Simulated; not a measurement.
# BiIr (zincblende type): how the settings move a single-point run

Question: which choices in the input matter for BiIr (zincblende type)?

Program: an electronic-structure code. Level of theory: reference: DFT, PBEsol, all-electron PAW with datasets made for the crystal, scalar-relativistic. These are calculated values, not measurements.

1 further run of the same task is left out (for a known fault of the program). Runs told in other sessions of the task aren't counted.

### Step 1. The starting structure

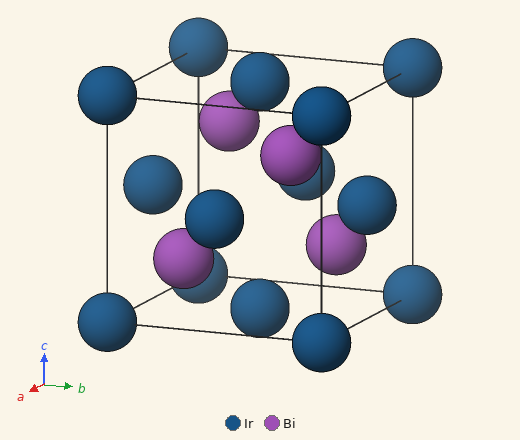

Start, viewed slightly off an axis; iridium blue, bismuth purple. Atoms on the faces are drawn again on the opposite ones. The cell drawn here is the conventional one.

Structure file:

```xyz
2
Lattice="0.0000 3.0239 3.0239 3.0239 0.0000 3.0239 3.0239 3.0239 0.0000" Properties=species:S:1:pos:R:3 pbc="T T T"
Ir    0.0000    0.0000    0.0000
Bi    1.5120    1.5120    1.5120
```

### Step 2. Reference

input.yaml reads:

```yaml
crystal:
  lattice:
    - [0.0, 3.023938488, 3.023938488]
    - [3.023938488, 0.0, 3.023938488]
    - [3.023938488, 3.023938488, 0.0]
  atoms:
    - { symbol: Ir, position: [0.0, 0.0, 0.0] }
    - { symbol: Bi, position: [0.25, 0.25, 0.25] }
kpoints:
  mp_grid: { grid: [12, 12, 12] }
scf:
  occupations: { method: fermi_dirac, width: 0.1 }
hamiltonian:
  xc: pbesol
  pseudopotentials: { kind: all_electron, datasets: crystal }
output:
  forces: true
  stress: true
  eigenvalues: true
```

Launch:

```console
dft run input.yaml --threads 1 --pin off --max-ram 2048MiB --backend cpu --events-out ev --progress --plain --runs-dir out
```

Excerpt of the output:

```text
[...]
Basis set: ecut = 300 eV, 645 PW (Γ), exchange–correlation on 50×50×50 points (8 copies of the dense FFT grid, shifted against one another)
[...]
k-points: 72 of 1728 (time reversal used)
[...]
SCF iter   1: F=—  HF=-1070439.774906 eV  |F-HF|=—  |Δ(HF+E_count)|=         —  Δρ=3.76e-2  dr2=6.14e-1  ethr=1.43e-3  ⟨swp⟩=3.2  Hψ=8586  notcnv=0
preconditioner: auto → LDOS  [metal: Δε(μ)=0.031 eV  Ē_g=15.300 eV  σ=0.100 eV  W_gap=0.08  n_scr=14 (ndim 8)  ℏωp=24.5 eV  f_vac=0.055  D(μ)=1.29/eV (n_scr^D=8)  β→1.0]
[...]
SCF iter   2: F=—  HF=-1070439.646093 eV  |F-HF|=—  |Δ(HF+E_count)|=   1.29e-1  Δρ=8.97e-3  dr2=2.36e-2  ethr=5.88e-5  ⟨swp⟩=2.1  Hψ=7678  notcnv=0
[...]
SCF iter   9: F=—  HF=-1070439.645746 eV  |F-HF|=—  |Δ(HF+E_count)|=   6.62e-6  Δρ=8.36e-6  dr2=4.03e-9  ethr=4.32e-12  ⟨swp⟩=4.0  Hψ=5329  notcnv=0
SCF iter  10: F=-1070439.645746 eV  HF=-1070439.645746 eV  |F-HF|=0.00e0  |Δ(HF+E_count)|=   3.33e-8  Δρ=3.01e-6  dr2=4.26e-9  ethr=4.32e-12  ⟨swp⟩=3.0  Hψ=4392  notcnv=0
[...]
SCF converged after 10 iterations
Free energy (F): -1070439.645741 eV
[...]
E sigma→0 (E₀):  -1070439.625356 eV
[...]
Fermi energy:    15.487052 eV
[...]
  P = ⅓ Tr σ = 0.0059 GPa (0.059 kbar)
[...]
```

Wall time 43 s (1 thread of Arm Neoverse V2, shared host); peak memory 1.1 GiB.

### Step 3. Variant: preconditioner kerker_dos

Changes to input.yaml since step 2:

```diff
@@ -12,2 +12,3 @@
   occupations: { method: fermi_dirac, width: 0.1 }
+  mixing: { preconditioner: kerker_dos }
 hamiltonian:
```

Launch:

```console
dft run input.yaml --threads 1 --pin off --max-ram 2048MiB --backend cpu --events-out ev --progress --plain --runs-dir out
```

The program printed, shortened:

```text
[...]
Pseudopotentials: kind: all_electron
Pseudopotential: Ir, paw, valence charge 31, recommended cutoff 300 eV (normal), Koelling and Harmon's equation, gaussian nucleus
Pseudopotential: Bi, paw, valence charge 23, recommended cutoff 300 eV (normal), Koelling and Harmon's equation, gaussian nucleus
Functional definition: PBEsol
[...]
Crystal: 2 atoms, lattice volume = 55.303 Å³
Basis set: ecut = 300 eV, 645 PW (Γ), exchange–correlation on 50×50×50 points (8 copies of the dense FFT grid, shifted against one another)
Bands: 24, of which v1, the nominal top of the filled ones, is band 20 counted from 1 (19 counted from 0)
Symmetry: 24 space group operations
Space group: F-43m (ITA 216), of the structure as read, at distance tolerance 3.8e-5 Å
k-points: 72 of 1728 (time reversal used)
[...]
SCF iter   1: F=—  HF=-1070439.774906 eV  |F-HF|=—  |Δ(HF+E_count)|=         —  Δρ=3.76e-2  dr2=6.14e-1  ethr=1.43e-3  ⟨swp⟩=3.2  Hψ=8586  notcnv=0
[...]
SCF iter  10: F=-1070439.645745 eV  HF=-1070439.645745 eV  |F-HF|=1.98e-8  |Δ(HF+E_count)|=   4.00e-8  Δρ=6.58e-6  dr2=3.82e-8  ethr=1.84e-9  ⟨swp⟩=3.0  Hψ=3636  notcnv=0
[...]
SCF converged after 10 iterations
Free energy (F): -1070439.645741 eV
[...]
E sigma→0 (E₀):  -1070439.625356 eV
Entropy (-TS):   -0.040769 eV (-20.384 meV/atom)
Past the cutoff: the bands carry plane waves up to 1.75 times it, of which those up to 1.5 times it add -0.000317 eV an atom, each by itself; the spheres take 0.000464 eV an atom off the energy for waves past 1.75 times it
By the cutoff:   a pressure is off by up to 0.007 GPa (1.2 times the spheres' own share and the shells' term, over an atom's volume, and 0.004 GPa: a bound that held against runs at twice the plane waves)
Past the cutoffs: a stress includes -0.0005 GPa for waves and charges beyond them, in addition to the slope of what the spheres take
In the spheres:  the bands' charges fall short by 8.0e-7 e at most (sound up to 1e-3), those of shells solved beside the bands by 2.2e-8 e (sound up to 5e-4)
Fermi energy:    15.487012 eV
[...]
  The terms above E_closure are by the made datasets' own strengths, without shells solved beside the bands.
--- Forces (eV/Å), atoms counted from 1 ---
  atom   1  Ir    -0.00000000     0.00000000     0.00000000
  atom   2  Bi    -0.00000000     0.00000000    -0.00000000
[...]
--- Stress (GPa, compression-positive) ---
        0.005700      -0.000000       0.000000
       -0.000000       0.005700      -0.000000
        0.000000      -0.000000       0.005700
  P = ⅓ Tr σ = 0.0057 GPa (0.057 kbar)
  It holds what live shells' own plane waves past their cutoff add
--- Band table (eV; the first three rows and the last of 72) ---
  k-point 0: bands = ["-137.3776", "-75.7433", "-75.5921", "-75.5921", "-75.5921", "-32.6739", "-32.6739", "-32.6739", "-7.0563", "-7.0563", "-7.0563", "-7.0071", "-7.0071", "3.3184", "11.9559", "11.9559", "11.9559", "13.8851", "13.8851", "17.9368", "20.5978", "20.5978", "20.5978"]
[...]
```

Wall time 42 s (1 thread of Arm Neoverse V2, shared host); peak memory 1.1 GiB.

Energy and cycle count are those of the reference, so the change (mixing) left the result and the number of cycles as they were.

### Step 4. All runs together

| run | ending | energy change | pressure (GPa) | gap (eV) | force (eV/Å) | cycles | time |
| --- | --- | --- | --- | --- | --- | --- | --- |
| reference | converged | 0 | 0.0 | 0.00 | 0.00 | 10 | 43 s |
| 1: preconditioner kerker_dos | converged | 0.0 meV/atom | 0.0 | 0.00 | 0.00 | 10 | 42 s |

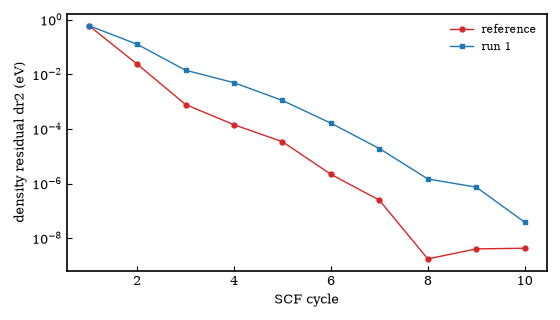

Residual by cycle in the longest SCF loop of each run; runs are numbered as in the table.

What this shows: Energy and cycle count are those of the reference, so the change (mixing) left the result and the number of cycles as they were.
